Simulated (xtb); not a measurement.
# C2H9NSSi (SMILES CN[SiH](C)S) at GFN2-xTB

We compute a geometry optimisation of C2H9NSSi. 

The calculation is run with xtb 6.7.1.

6 further runs of the same task are left out: 6 set aside as unsound or not needed.

## Step 1: The structure to begin with

The species is C2H9NSSi (14 atoms), meant as a singlet with charge 0. SMILES: `CN[SiH](C)S`. The shape is that of a PBE0-D4/def2-TZVP optimisation. This is one conformer, not always the lowest. The run starts from this shape.

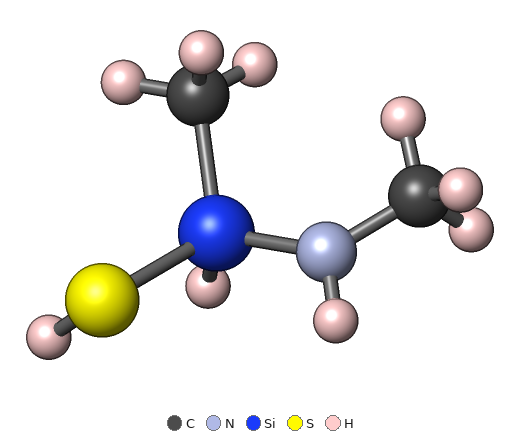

Viewed from a chosen angle; carbon dark grey, nitrogen light blue, silicon blue, sulfur yellow, hydrogen pink.

## Step 2: A structure relaxation at GFN2-xTB

xcontrol

```
$chrg 0
$spin 0
$end
```

mol.xyz

```xyz
14

C     -1.247200     1.154300     1.120800
N     -0.190100     1.186900     0.134500
Si     0.372100    -0.140000    -0.787100
C      0.368900    -1.673900     0.267400
S      2.329600     0.464200    -1.425000
H     -2.240300     1.366200     0.704000
H     -1.056500     1.875100     1.921200
H     -1.290700     0.167200     1.585200
H     -0.012400     2.105700    -0.240100
H     -0.380500    -0.439900    -2.044100
H      0.838200    -2.493000    -0.282600
H      0.929300    -1.518200     1.192000
H     -0.648400    -1.985000     0.521200
H      2.215200    -0.098600    -2.638700
```

On the command line:

```console
xtb mol.xyz --opt vtight -I xcontrol > out.txt 2> xtb.err
```

What it wrote:

```text
* xtb version 6.7.1
[...]
          :  # basis functions                  41          :
[...]
          :  # electrons                        32          :
[...]
          :  Hamiltonian                  GFN2-xTB          :
[...]
          :  net charge                          0          :
          :  unpaired electrons                  0          :
[...]
   *** convergence criteria satisfied after 13 iterations ***
[...]
   *** GEOMETRY OPTIMIZATION CONVERGED AFTER 42 ITERATIONS ***
[...]
   *** convergence criteria satisfied after 3 iterations ***
[...]
         ::                     SUMMARY                     ::
         :::::::::::::::::::::::::::::::::::::::::::::::::::::
         :: total energy             -16.804792690080 Eh    ::
         :: gradient norm              0.000062574590 Eh/a0 ::
         :: HOMO-LUMO gap              4.969292135138 eV    ::
         ::.................................................::
         :: SCC energy               -16.994496202089 Eh    ::
         :: -> isotropic ES            0.032684878321 Eh    ::
         :: -> anisotropic ES          0.003907072117 Eh    ::
         :: -> anisotropic XC          0.003646739059 Eh    ::
         :: -> dispersion             -0.009013120524 Eh    ::
         :: repulsion energy           0.189703512009 Eh    ::
         :: add. restraining           0.000000000000 Eh    ::
         :: total charge               0.000000000000 e     ::
         :::::::::::::::::::::::::::::::::::::::::::::::::::::
[...]
        16        2.0000           -0.3667281              -9.9792 (HOMO)
        17                         -0.1841100              -5.0099 (LUMO)
[...]
     #   Z          covCN         q      C6AA      α(0)
     1   6 C        3.715    -0.030    21.229     6.583
     2   7 N        2.589    -0.305    27.864     7.840
     3  14 Si       3.521     0.519    99.364    19.247
     4   6 C        3.650    -0.197    24.745     7.145
     5  16 S        1.798    -0.436   160.453    21.320
     6   1 H        0.924     0.025     2.657     2.549
     7   1 H        0.924     0.044     2.394     2.420
     8   1 H        0.925     0.033     2.545     2.495
     9   1 H        0.861     0.160     1.335     1.810
    10   1 H        0.916    -0.062     4.407     3.283
    11   1 H        0.925     0.029     2.602     2.523
    12   1 H        0.925     0.050     2.322     2.383
    13   1 H        0.925     0.022     2.701     2.570
    14   1 H        0.923     0.148     1.406     1.854
[...]
molecular dipole:
                 x           y           z       tot (Debye)
 q only:       -0.816      -0.325       0.391
   full:       -1.029      -0.542       0.576       3.298
molecular quadrupole (traceless):
[...]
          | TOTAL ENERGY              -16.804792690080 Eh   |
          | GRADIENT NORM               0.000062574590 Eh/α |
          | HOMO-LUMO GAP               4.969292135138 eV   |
           -------------------------------------------------
[...]
```

Standard error:

```text
normal termination of xtb
```

It also wrote xtbopt.xyz:

```text
14
 energy: -16.804792690080 gnorm: 0.000062574590 xtb: 6.7.1
C           -1.32979300464556        1.20498539898639        1.10676481793804
N           -0.15868494854813        1.18638550349024        0.26395332808373
Si           0.21395767442126       -0.08402875687506       -0.81880480355953
C            0.51544687400086       -1.68851820024018        0.14508358057936
S            2.03564487170385        0.61131276730231       -1.74759574552146
H           -2.20208063598895        1.63057073233601        0.59998060574495
H           -1.13326092802165        1.78884025637182        2.00726327425298
H           -1.56983761458909        0.18575844520495        1.39859977948242
H            0.15599221941109        2.11629199987129        0.02922415259424
H           -0.73997057538960       -0.32576512584673       -1.91173401794117
H            0.85190937314756       -2.48894452284863       -0.50768834680507
H            1.26748888248957       -1.55122887807878        0.91765840759764
H           -0.39657791979896       -2.02608812464028        0.62697156009758
H            2.47696573180758       -0.58857149503351       -2.08097659254409
```

Run time: 1.1 s. Hardware: 1 thread of Intel Xeon at 2.50GHz (Skylake/Cascade Lake), shared host.

The path in brief:

| step | energy from the first frame kept (eV) |
| --- | --- |
| 0 | 0.0000 |
| 2 | -0.0476 |
| 4 | -0.0603 |
| 6 | -0.0706 |
| 8 | -0.0747 |
| 10 | -0.0769 |
| 12 | -0.0792 |
| 14 | -0.0814 |
| 16 | -0.0833 |
| 18 | -0.0848 |
| 20 | -0.0852 |
| 22 | -0.0861 |
| 24 | -0.0870 |
| 26 | -0.0876 |
| 28 | -0.0878 |
| 30 | -0.0879 |
| 32 | -0.0880 |
| 34 | -0.0880 |
| 36 | -0.0880 |
| 38 | -0.0880 |
| 40 | -0.0880 |
| 41 | -0.0880 |

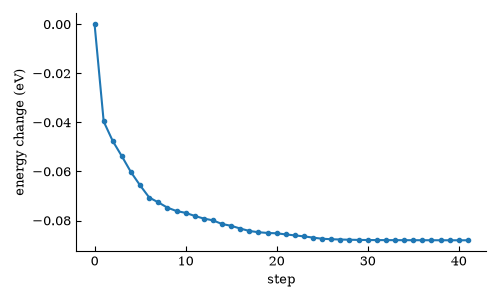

Energy along the run.

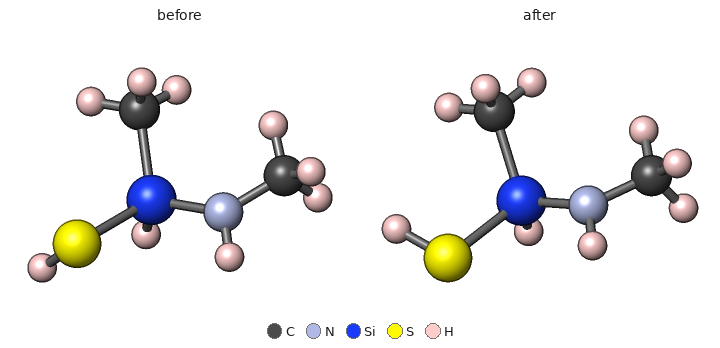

Before and after, at one scale.

After the run. Bond lengths: C1–N2 1.443 Å, N2–Si3 1.710 Å, Si3–C4 1.896 Å, Si3–S5 2.160 Å, C1–H6 1.095 Å, C1–H7 1.091 Å, C1–H8 1.087 Å, N2–H9 1.009 Å, Si3–H10 1.471 Å, C4–H11 1.086 Å, C4–H12 1.087 Å, C4–H13 1.085 Å, S5–H14 1.321 Å. Some angles: C1–N2–Si3 123.8°, N2–Si3–C4 110.0°, N2–Si3–S5 102.5°, C4–Si3–S5 110.9°, C1–N2–H9 112.1°, Si3–N2–H9 118.0°, N2–C1–H6 112.4°, N2–C1–H7 110.0°, N2–C1–H8 108.9°, N2–Si3–H10 116.8°.

## Step 3: Summary of results

Level: GFN2-xTB.

```
                      quantity          value
       total energy at the end   -16.80479 Eh
                 dipole moment         3.30 D
                   HOMO energy       -9.98 eV
                   LUMO energy       -5.01 eV
                 HOMO–LUMO gap        4.97 eV
             dispersion energy  -23.66 kJ/mol
mean polarisability (D4 model)     84.0 bohr³
```

What this shows: At the final geometry: Bond lengths: C1–N2 1.443 Å, N2–Si3 1.710 Å, Si3–C4 1.896 Å, Si3–S5 2.160 Å, C1–H6 1.095 Å, C1–H7 1.091 Å, C1–H8 1.087 Å, N2–H9 1.009 Å, Si3–H10 1.471 Å, C4–H11 1.086 Å, C4–H12 1.087 Å, C4–H13 1.085 Å, S5–H14 1.321 Å. Some angles: C1–N2–Si3 123.8°, N2–Si3–C4 110.0°, N2–Si3–S5 102.5°, C4–Si3–S5 110.9°, C1–N2–H9 112.1°, Si3–N2–H9 118.0°, N2–C1–H6 112.4°, N2–C1–H7 110.0°, N2–C1–H8 108.9°, N2–Si3–H10 116.8°. The optimisation took 42 steps and changed the energy by -0.088 eV.
